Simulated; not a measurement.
# From HSE06 to G0W0: MoTe2/MoTe2 (multilayer of trigonal-prismatic sheets), part 2 of 2

How far does one-shot GW move the HSE06 gap of MoTe2/MoTe2 (multilayer of trigonal-prismatic sheets)?

HSE06, then G0W0 on it, plane waves, PAW. Known limits of the many-body steps: finite bands, screening cutoff and k mesh; no spin-orbit coupling in G0W0.

So far. Step 2 (The starting point: HSE06): Over mesh and listed points the gap is 1.051 eV, from k = Γ to k = (0.200, 0.200, 0.000). The least direct gap found is 1.725 eV, at k = (0.333, 0.333, 0.000). On the 6×6×1 mesh alone the same run gives 1.172 eV, so that mesh misses an edge of HSE06: 1.172 − 1.051 = +0.121 eV.

In doubt: masses and optical values from hybrid runs of this build are listed as unsure (step 3), which bears on the screening that GW takes from such a start.

### Step 3. G0W0 on the 9×9×1 mesh

G0W0 replaces the xc potential by a self-energy built once from the orbitals of the start. Levels are corrected in the window of bands that the input names, at points of the mesh.

This step: G0W0 on HSE06, plane waves, PAW.

input.yaml reads:

```yaml
crystal:
  lattice:
    - [3.4387698212, 0.0, 0.0]
    - [-1.7193849106, 2.9780620229, 0.0]
    - [0.0, 0.0, 43.8]
  atoms:
    - { symbol: Mo, position: [0.3333333333, 0.6666666667, 0.4238334462] }
    - { symbol: Te, position: [0.6666666667, 0.3333333333, 0.4653560059] }
    - { symbol: Te, position: [0.6666666667, 0.3333333333, 0.3824001195] }
    - { symbol: Mo, position: [0.6666666667, 0.3333333333, 0.5761665538] }
    - { symbol: Te, position: [0.3333333333, 0.6666666667, 0.6175998805] }
    - { symbol: Te, position: [0.3333333333, 0.6666666667, 0.5346439941] }
  periodic: [true, true, false]
kpoints:
  mp_grid: { grid: [9, 9, 1] }
hamiltonian:
  xc: hse06
scf:
  occupations: { method: fixed }
gw:
  n_empty_bands: 277
  ecut_chi: 42
  qp_bands: [v2, c2]
  qp_kpoints: band_edges
  screening: { model: contour_deformation }
```

Started as:

```console
$ dft run input.yaml --threads 3 --pin off --max-ram 92160MiB --backend cuda --events-out ev --progress --plain --runs-dir out --devices 1 --max-vram 13GiB
```

Numbers of over 12 decimals in the logs are rounded to 6 here.

The program printed:

```text
GPUs: using 1 of 1 available (devices: 1).
[...]
GPU FFT provider: cuFFT
GPU libraries: cuBLAS 13.8.2, cuFFT 12.4.0, cuSOLVER 12.3.4
Crystal: 6 atoms, lattice volume = 448.550 Å³
Basis set: ecut = 420 eV, 8715 PW (Γ)
Bands: 56, of which v1, the nominal top of the filled ones, is band 46 counted from 1 (45 counted from 0)
Symmetry: 12 space group operations
[...]
k-points: 12 of 81
[...]
GPU buffer pool allocated for 172800 grid points (all kernels)
[...]
SCF iter   1: F=—  HF=-37833.142959 eV  |F-HF|=—  |Δ(HF+E_count)|=         —  Δρ=2.93e-3  dr2=1.17e-1  ethr=1.77e-3  ⟨swp⟩=13.4  Hψ=3064  notcnv=0
[...]
SCF iter   6: F=-37833.151800 eV  HF=-37833.151812 eV  |F-HF|=1.23e-5  |Δ(HF+E_count)|=   1.39e-4  Δρ=1.07e-4  dr2=4.82e-5  ethr=1.15e-6  ⟨swp⟩=4.2  Hψ=1579  notcnv=0  defer=11
SCF 1 stopped early in 6 iterations: F = -37833.151800 eV  dr2 = 4.82e-5
[...]
GPU FFT provider: cuFFT
GPU libraries: cuBLAS 13.8.2, cuFFT 12.4.0, cuSOLVER 12.3.4
[...]
GPU buffer pool allocated for 172800 grid points (all kernels)
[...]
Frozen-core exchange: fock
SCF iter   1: F=—  HF=-37855.007553 eV  |F-HF|=—  |Δ(HF+E_count)|=         —  Δρ=5.83e-3  dr2=3.42e-1  ethr=5.23e-7  ⟨swp⟩=11.8  Hψ=3711  notcnv=0
[...]
SCF iter   8: F=-37854.966767 eV  HF=-37854.966767 eV  |F-HF|=1.09e-7  |Δ(HF+E_count)|=   9.78e-6  Δρ=5.97e-6  dr2=1.00e-6  ethr=1.01e-8  ⟨swp⟩=3.8  Hψ=1866  notcnv=0
SCF 2 stopped early in 8 iterations: F = -37854.966767 eV  dr2 = 1.00e-6
hybrid outer 1: dexx = +1.659e-2 eV, tail = 2.17e-4 eV
GPU FFT provider: cuFFT
GPU libraries: cuBLAS 13.8.2, cuFFT 12.4.0, cuSOLVER 12.3.4
GPU buffer pool allocated for 172800 grid points (all kernels)
[...]
Frozen-core exchange: fock
SCF iter   1: F=—  HF=-37854.966994 eV  |F-HF|=—  |Δ(HF+E_count)|=         —  Δρ=3.79e-5  dr2=1.50e-5  ethr=1.18e-6  ⟨swp⟩=2.6  Hψ=1497  notcnv=0
[...]
SCF iter   4: F=-37854.966994 eV  HF=-37854.966994 eV  |F-HF|=2.40e-10  |Δ(HF+E_count)|=   2.21e-8  Δρ=1.43e-6  dr2=5.56e-9  ethr=1.43e-10  ⟨swp⟩=3.7  Hψ=1730  notcnv=0
SCF 3 converged in 4 iterations: F = -37854.966994 eV  dr2 = 5.56e-9
[...]
NSCF: frozen V_eff on 12 k-points
Exchange-term sweep: 0 of 12 (spin, k) points
Exchange-term sweep: 1 of 12 (spin, k) points
Exchange-term sweep: 2 of 12 (spin, k) points
Exchange-term sweep: 3 of 12 (spin, k) points
Exchange-term sweep: 4 of 12 (spin, k) points
Exchange-term sweep: 5 of 12 (spin, k) points
Exchange-term sweep: 6 of 12 (spin, k) points
Exchange-term sweep: 7 of 12 (spin, k) points
Exchange-term sweep: 8 of 12 (spin, k) points
Exchange-term sweep: 9 of 12 (spin, k) points
Exchange-term sweep: 10 of 12 (spin, k) points
Exchange-term sweep: 11 of 12 (spin, k) points
Exchange-term sweep: 12 of 12 (spin, k) points
G₀W₀ screening: q 1/12
[... further progress lines ...]
[...]
Free energy (F): -37854.966994 eV
Frozen-core exchange: fock
[...]
Internal energy: -37854.966994 eV  (E = F + TS)
E sigma→0 (E₀):  -37854.966994 eV
Fermi energy:    -4.832372 eV
[...]
--- Band table (eV; the first three rows and the last of 12) ---
  k-point 0: bands = [... 42 lower, -6.0505, -6.0110, -6.0110, -4.8324, -1.2595, -1.2595, -1.0555, -1.0555]
  k-point 1: bands = [... 42 lower, -6.2036, -6.0046, -5.9730, -4.9898, -1.8866, -1.8031, -1.7736, -1.6483]
  k-point 2: bands = [... 42 lower, -6.3115, -6.2837, -6.1700, -5.8391, -3.0159, -2.7684, -2.2826, -2.2741]
  k-point 11: bands = [... 42 lower, -7.2696, -7.2696, -5.2983, -5.0509, -3.3284, -3.3284, -3.3129, -2.5018]
  the weakly bound empty levels are not read free of the cell's end (exact_exchange)
  guard bands above this table: 6 of the run's 56 bands. The solve was not asked for them (output.publish_guard_bands: true or output.eigenvalues: true publishes all)
--- G₀W₀: contour deformation, 7 samples at zero and on the imaginary axis and 2 off it, 81 q-points, 277 empty bands' worth ---
  eigenvalues of the whole cell's RPA ε∞ on this k-mesh (on a slab, of 1 + 4πα/V) = 1.2754, 5.5564, 5.5564; static W/v taken at q = 0 is 0.342928
  gw.qp_kpoints: band_edges: 10 of 12 stored k-points solved, in 1 pass; an edge of the gap read off the rows below is read off those points alone
    valence top: of the k-points left out ik 5 came nearest to being solved in a further pass, in band 46 (counted from 1, as in the quasiparticle table): it holds the edge there only if its correction is more favourable than any solved in that band by at least 0.540 eV; those differ by 0.142 eV
    conduction bottom: of the k-points left out ik 2 came nearest to being solved in a further pass, in band 47 (counted from 1, as in the quasiparticle table): it holds the edge there only if its correction is more favourable than any solved in that band by at least 0.630 eV; those differ by 0.169 eV
    ik  band        ε_KS         Σx   Σc(E_QP)       V_xc       Z   E_QP_lin       E_QP  E_QP is
     0    45     -6.0110   -19.8227     1.2739   -19.2546  0.7538    -5.3128    -5.3051  root
     0    46     -4.8324   -18.0588     0.8292   -17.7547  0.7676    -4.3107    -4.3073  root
     0    47     -1.2595   -12.5709    -3.3628   -16.5290  0.7553    -0.6543    -0.6643  root
     0    48     -1.2595   -12.5709    -3.3628   -16.5290  0.7553    -0.6543    -0.6643  root
     1    45     -5.9730   -17.9289     1.3143   -17.1209  0.7557    -5.4713    -5.4667  root
     1    46     -4.9898   -17.7940     0.9659   -17.3361  0.7716    -4.4853    -4.4819  root
     1    47     -1.8866   -12.8119    -3.3628   -16.7815  0.7601    -1.2688    -1.2798  root
     1    48     -1.8031   -12.3800    -3.3548   -16.3328  0.7553    -1.1944    -1.2051  root
     3    45     -5.8350   -17.9079     1.4131   -17.0272  0.7591    -5.3076    -5.3026  root
     3    46     -5.6767   -18.1682     1.3109   -17.4164  0.7591    -5.1228    -5.1177  root
     3    47     -3.2446   -13.6684    -3.3517   -17.6590  0.7510    -2.5963    -2.6057  root
     3    48     -2.8987   -13.4604    -3.4690   -17.5500  0.7475    -2.2676    -2.2782  root
     4    45     -5.5252   -16.8015     1.3275   -15.9063  0.7740    -5.0959    -5.0929  root
     4    46     -5.2430   -17.1159     1.2133   -16.3726  0.7755    -4.7762    -4.7730  root
     4    47     -3.0109   -15.7912    -3.4659   -20.0215  0.7354    -2.2308    -2.2464  root
     4    48     -2.9241   -15.5818    -3.4927   -19.8232  0.7358    -2.1598    -2.1754  root
     6    45     -5.8745   -18.6997     1.3184   -17.9865  0.7444    -5.2760    -5.2693  root
     6    46     -5.7251   -18.7669     1.2669   -18.1117  0.7489    -5.1197    -5.1134  root
     6    47     -3.5785   -13.1276    -2.9690   -16.7161  0.7625    -2.9516    -2.9591  root
     6    48     -3.0860   -13.0950    -3.1876   -16.9044  0.7568    -2.4550    -2.4642  root
     7    45     -5.6169   -17.6216     1.1396   -16.9891  0.7548    -5.1140    -5.1097  root
     7    46     -5.4432   -17.8201     1.1123   -17.2358  0.7582    -4.9196    -4.9152  root
     7    47     -3.4190   -13.9307    -3.1842   -17.7750  0.7528    -2.7496    -2.7589  root
     7    48     -2.9598   -14.1291    -3.3365   -18.1302  0.7464    -2.2835    -2.2953  root
     8    45     -5.5206   -16.8654     1.0483   -16.2524  0.7597    -5.0884    -5.0853  root
     8    46     -5.2673   -17.3707     0.9789   -16.8802  0.7616    -4.7824    -4.7789  root
     8    47     -3.0333   -15.4056    -3.4914   -19.6318  0.7370    -2.2842    -2.2984  root
     8    48     -2.9138   -15.4818    -3.5585   -19.7716  0.7344    -2.1673    -2.1826  root
     9    45     -5.6851   -18.2300     1.0961   -17.7005  0.7447    -5.1240    -5.1185  root
     9    46     -5.5152   -18.3660     1.0594   -17.8854  0.7485    -4.9416    -4.9363  root
     9    47     -3.6846   -13.4620    -2.9678   -17.0640  0.7603    -3.0429    -3.0506  root
     9    48     -3.0456   -13.2775    -3.2134   -17.1114  0.7542    -2.4161    -2.4252  root
    10    45     -5.4916   -17.5634     0.8651   -17.2019  0.7478    -4.9920    -4.9880  root
    10    46     -5.2639   -17.9807     0.7750   -17.7506  0.7492    -4.7232    -4.7190  root
    10    47     -3.2794   -14.4514    -3.2736   -18.4089  0.7480    -2.5850    -2.5956  root
    10    48     -3.0042   -15.0875    -3.5018   -19.2969  0.7380    -2.2830    -2.2966  root
    11    45     -5.2983   -17.6322     0.6936   -17.4466  0.7473    -4.7941    -4.7904  root
    11    46     -5.0509   -18.1221     0.5845   -18.0948  0.7477    -4.4976    -4.4937  root
    11    47     -3.3284   -15.1783    -3.3443   -19.2505  0.7421    -2.5884    -2.6005  root
    11    48     -3.3284   -15.1783    -3.3443   -19.2505  0.7421    -2.5884    -2.6005  root
```

Elapsed: 7.2 min, on 1 × NVIDIA H100 80GB HBM3 (shared by 6 runs) with 3 threads of AMD EPYC 7R13 (Zen 3), shared host; peak memory 6.6 GiB; 11 min of CPU time.

Numbers from this step:

- bands summed: 323
- plane waves in the screening matrix: 257
- q-points in the mesh: 81
- G0W0 gap over the corrected points: 1.257 eV
- k of the valence top: 0, 0, 0
- k of the conduction bottom: 0.2222, 0.2222, 0
- starting gap on the mesh: 1.148 eV
- Z at the valence top: 0.7676
- Z at the conduction bottom: 0.7603
- least direct G0W0 gap over the corrected points: 1.886 eV

Over 10 of 12 irreducible mesh points the G0W0 gap is 1.257 eV, from k = Γ to k = (0.222, 0.222, 0.000). The HSE06 gap of this run on the mesh is 1.148 eV. The two states that bound the G0W0 gap lie that far apart at the start, so the correction of the gap is 1.257 − 1.148 = +0.109 eV. The start of this run differs from the step before in mesh (6×6×1 and 9×9×1).

Labels follow the order of the start: v1 is the top filled band, c1 the lowest empty one; levels that stay degenerate share a row, the window can cut a multiplet, doubted levels are not marked in this list, bands outside the window were not corrected, and the list may be a part of the corrected levels. The levels before and after the correction (eV, zero at the valence-band top of each column):

|  | conduction bottom | valence top |
| --- | --- | --- |
| HSE06 | 1.15 | 0.00 |
| G0W0 | 1.26 | 0.00 |

|  | level | occupation | energy (eV) |
| --- | --- | --- | --- |
| HSE06 | Γ v2 | 2 | -1.179 |
| HSE06 | Γ v1 | 2 | 0.000 |
| HSE06 | Γ c1-c2 | 0 | 3.573 |
| HSE06 | (0.222 0.222 0) v2 | 2 | -0.853 |
| HSE06 | (0.222 0.222 0) v1 | 2 | -0.683 |
| HSE06 | (0.222 0.222 0) c1 | 0 | 1.148 |
| HSE06 | (0.222 0.222 0) c2 | 0 | 1.787 |
| G0W0 | Γ v2 | 2 | -0.998 |
| G0W0 | Γ v1 | 2 | 0.000 |
| G0W0 | Γ c1-c2 | 0 | 3.643 |
| G0W0 | (0.222 0.222 0) v2 | 2 | -0.811 |
| G0W0 | (0.222 0.222 0) v1 | 2 | -0.629 |
| G0W0 | (0.222 0.222 0) c1 | 0 | 1.257 |
| G0W0 | (0.222 0.222 0) c2 | 0 | 1.882 |

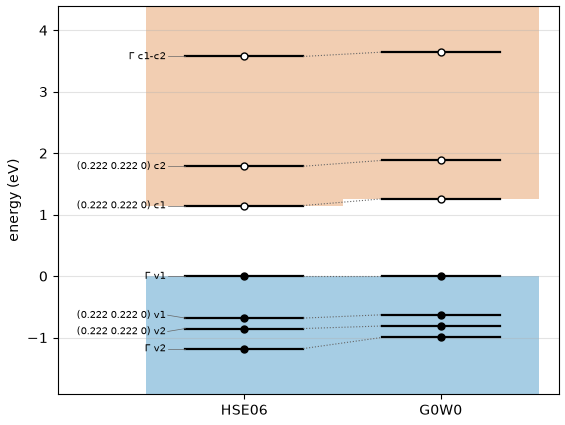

Levels before and after the correction. Shaded: valence and conduction bands. Filled marks are occupied levels, open marks empty ones.

The parts of the quasiparticle energy for the two states that bound the G0W0 gap, in eV on the run's own scale (QP = start + Σx + Σc − Vxc, with Σc at the quasiparticle energy):

| edge | k | band | start | Σx | Σc | Vxc | Z | QP |
| --- | --- | --- | --- | --- | --- | --- | --- | --- |
| valence top | Γ | 46 | −4.832 | −18.059 | 0.829 | −17.755 | 0.768 | −4.307 |
| conduction bottom | (0.222, 0.222, 0.000) | 47 | −3.685 | −13.462 | −2.968 | −17.064 | 0.760 | −3.051 |

For a hybrid start, Vxc holds its share of exact exchange.

### Step 4. The runs together

Each gap is the least one over the points named; times are wall times on shared hosts, not benchmarks. A G0W0 time includes the run's own self-consistent start. Runs with listed points see these and the mesh alone, so an edge that moves elsewhere is missed.

| level | mesh | files, cutoff | bands summed, screening | points | gap (eV) | valence top | conduction bottom | least direct gap (eV) | time |
| --- | --- | --- | --- | --- | --- | --- | --- | --- | --- |
| HSE06 | 6×6×1 | soft_2 PAW, 420 eV | - | mesh and listed points | 1.051 | Γ | (0.200, 0.200, 0.000) | 1.725 | 45 s |
| G0W0@HSE06 | 9×9×1 | soft_2 PAW, 420 eV | 323, 42 eV | 10 of 12 irreducible mesh points | 1.257 | Γ | (0.222, 0.222, 0.000) | 1.886 | 7.2 min |

### Step 5. Results

```json
{
  "HSE06 gap over mesh and listed points": "1.051 eV, from k = Γ to k = (0.200, 0.200, 0.000)",
  "G0W0@HSE06 gap over 10 of 12 irreducible mesh points": "1.257 eV, from k = Γ to k = (0.222, 0.222, 0.000)",
  "GW settings": "9×9×1 mesh, 277 empty bands, screening to 42 eV",
  "known limits": "finite bands, screening cutoff and k mesh; no spin-orbit coupling in G0W0"
}
```

Over 10 of 12 irreducible mesh points the G0W0 gap is 1.257 eV, from k = Γ to k = (0.222, 0.222, 0.000). The HSE06 gap of this run on the mesh is 1.148 eV. The two states that bound the G0W0 gap lie that far apart at the start, so the correction of the gap is 1.257 − 1.148 = +0.109 eV. The valence state moves by −4.307 − (−4.832) = +0.525 eV and the conduction state by −3.051 − (−3.685) = +0.634 eV, on the run's own scale; how far single levels stand from their limit in bands is not shown. Over mesh and listed points, HSE06 puts the conduction bottom at k = (0.200, 0.200, 0.000), where no G0W0 correction was computed. The G0W0 gap over the whole zone is therefore not known from this run; at its settings it can only be equal to or under the 1.257 eV found, and no correction is carried over from another point. For the start itself the gap is 1.051 eV over mesh and listed points and 1.148 eV on the mesh of the G0W0 run, in runs that differ in mesh (6×6×1 and 9×9×1). No second run with other bands and screening cutoff is shown, so the distance to the basis limit is not known. On another start, G0W0@PBEsol runs of this series (9×9×1 mesh, soft_2 PAW; not shown as steps) give 1.083 eV with 284 bands and 38 eV and 1.153 eV with 642 bands and 70 eV. G0W0 on other starts in this series, not shown as steps and not all at these settings: 1.083 eV on PBEsol (9×9×1, soft_2 PAW, 284 bands, 38 eV). Two runs of this series at another level, not shown as steps, test spin-orbit coupling. PBEsol+SOC against PBEsol: 0.657 − 0.648 = +0.009 eV, with the same mesh, set of files (read in its fully relativistic form for the spin-orbit run) and cutoff, and both edges at the same k points. The spin-orbit run sees mesh and listed points alone, so its gap is an upper bound: the coupling can move an edge off these points, and the change over the zone, its sign included where it is small, is not known. What spin-orbit coupling does to the G0W0 levels was not computed, so no sum with the G0W0 gap is formed. The G0W0 runs are scalar-relativistic. No pair of G0W0 runs that differ in the mesh alone is shown (9×9×1 is a supercell whose nearest images lie 31 Å apart), so the error from the mesh is not known here. G0W0 is shown with one set of atomic data (soft_2 PAW), so the error from the files is not known here.

[Paths, hosts, dates, memory and timing lines, banners, echoed tables and standing remarks are left out of the program output.]

[Logs are printed without paths, hosts, clocks, repeated set-up lines and the standing remarks that a program may print on its own settings, such as how far it seeks lower states.]

[Runs of the session that timed out or met a known fault of the program may be left out.]

[Cells called generated may have been cut or substituted from an entry of the Crystallography Open Database or the Materials Project.]

[Hosts, paths, dates, database ids (printed as entryN), source tags and the programs' standing remarks are cut or masked in the printed files.]
